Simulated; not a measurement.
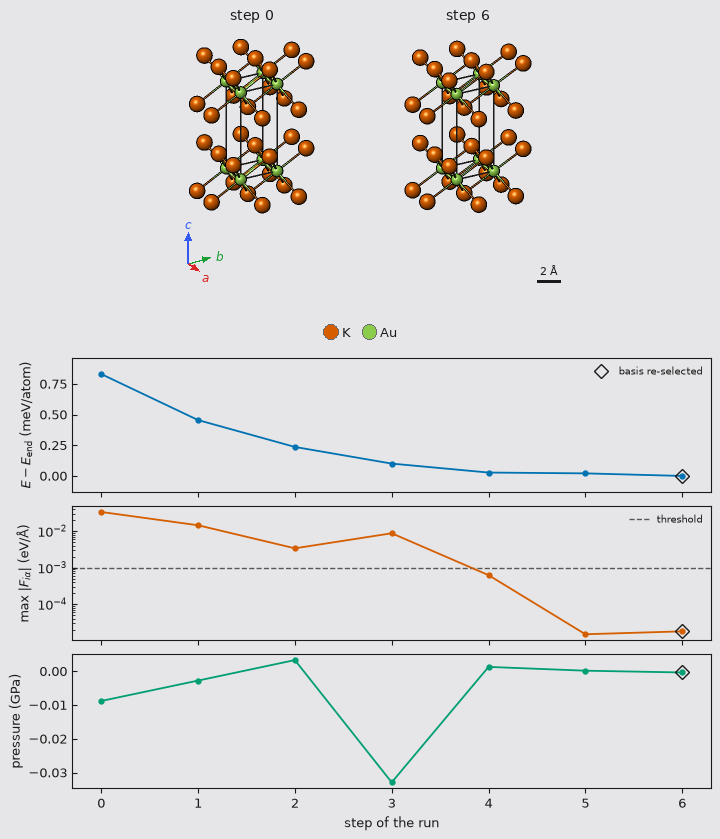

First and last geometry of a relaxation of crystalline K₂Au (a generated structure, set up in P-3m1), with the history of the run. The picture is a ball-and-stick view of the cell of the calculation, seen slightly off an axis.

These are results of an electronic-structure code, DFT PBE, scalar-relativistic, plane waves, PAW, not measurements.

Input
```yaml
crystal:
  lattice:
    - [4.7329999292, 2.89e-08, 0.0]
    - [-2.3664999896, 4.0988981603, 0.0]
    - [0.0, 0.0, 8.0583791]
  atoms:
    - { symbol: K, position: [0.3333333333, 0.6666666667, 0.240699] }
    - { symbol: K, position: [0.6666666667, 0.3333333333, 0.759301] }
    - { symbol: Au, position: [0.0, 0.0, 0.0] }
basis:
  ecutwfc: 420
kpoints:
  mp_grid: { grid: [12, 12, 6] }
hamiltonian:
  xc: pbe
scf:
  occupations: { method: fermi_dirac, width: 0.15 }
output:
  forces: true
  stress: true
  eigenvalues: true
relax:
  adjacent_minimum: "off"
  f_tol: 0.001
  max_steps: 60
  cell: { stress_tol: 0.01 }
```

Launched with:
```bash
dft run input.yaml --threads 1 --pin off --max-ram 3072MiB --backend cpu --events-out ev --progress --plain --runs-dir out
```

Question: Did the run converge, and what did it change?

Answer: It converged. The largest moves relative to the cell, 0.035 Å, are those of K1 and K2. K2 goes along +c. Au stays in place. Cell: a = b 4.733 → 4.798 Å (+1.4 %), c 8.058 → 7.930 Å (−1.6 %). Volume +1.1 %. Among the contacts that change: K1–Au3 3.351 → 3.344 Å. The space group stays P-3m1 (No. 164). Over 5 accepted moves (6 points after the start) the energy falls by 0.8 meV per atom. Largest force component: 0.033 eV/Å at the start, under 0.0001 eV/Å at the end. Pressure: −0.01 GPa at the start and 0.00 GPa at the end. The SCF was repeated once at an unchanged geometry on a basis and grid sized afresh for the cell, which shifted the energy by less than 0.05 meV per atom at most.

The PBE cell relaxation behind this (3 atoms in its input) needed 2.3 min of wall time on one thread of Intel Xeon Platinum 8259CL (Skylake/Cascade Lake), with a peak memory of 0.63 GiB. The host was shared, so the time is rough. The program was a development build.
